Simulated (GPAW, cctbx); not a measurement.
# Where the spherical-atom model fails for SnO

SnO (space group P4/nmm, No. 129), a = 3.857 Å and c = 5.004 Å. X-ray intensities were simulated from a density by PBE in GPAW (a 550 eV cutoff and 5 × 5 × 4 k-points), with known thermal motion and noise (60,000 counts for the strongest reflection, and 0.5 % on top), and then refined in cctbx with spherical atoms, as is usual. The goodness of fit tells how far the misfit exceeds the noise, for three ranges of the data; d is the spacing of the reflecting planes.

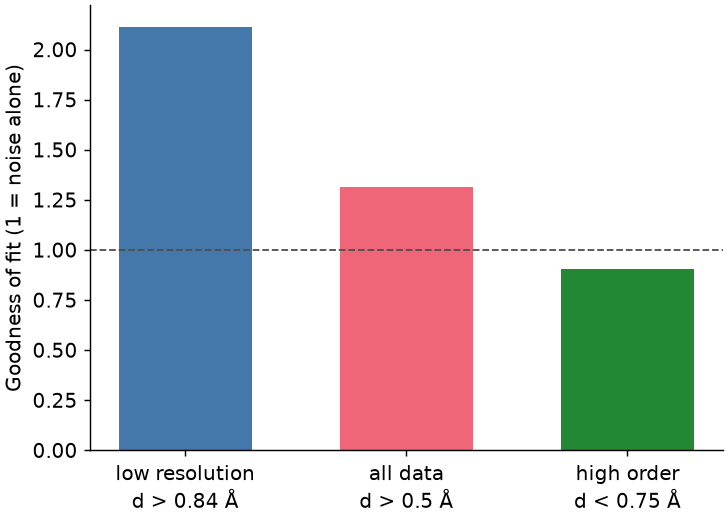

With the low-resolution data alone the goodness of fit is 2.1, with the high-order data 0.9. Electrons moved by bonding scatter mostly to low angles, and spherical atoms can't follow them there. In all three fits the displacement parameters stay within 5 % or three standard uncertainties of the true ones.

| data | unique reflections | goodness of fit | R1 (%) |
| --- | --- | --- | --- |
| low resolution | 54 | 2.12 | 0.34 |
| all data | 214 | 1.31 | 0.28 |
| high order | 142 | 0.91 | 0.25 |

What the underlying runs cost (SnO), on shared hosts:

| program | run | level | atoms | k-mesh | cutoff | hardware | runs | wall time |
| --- | --- | --- | --- | --- | --- | --- | --- | --- |
| GPAW | SCF and density | PBE | 4 | 5×5×4 | 550 eV | 4 MPI ranks of Arm Neoverse V2 | 1 | 7.7 s |
| cctbx | simulated reflections | – | – | – | – | 1 thread of Arm Neoverse V2 | 1 | 0.24 s |
| cctbx | refinement | – | – | – | – | 1 thread of Arm Neoverse V2 | 3 | 0.32 to 0.39 s each |

Each time is that of one step. Some steps read the files of earlier runs, which need not all be listed here.
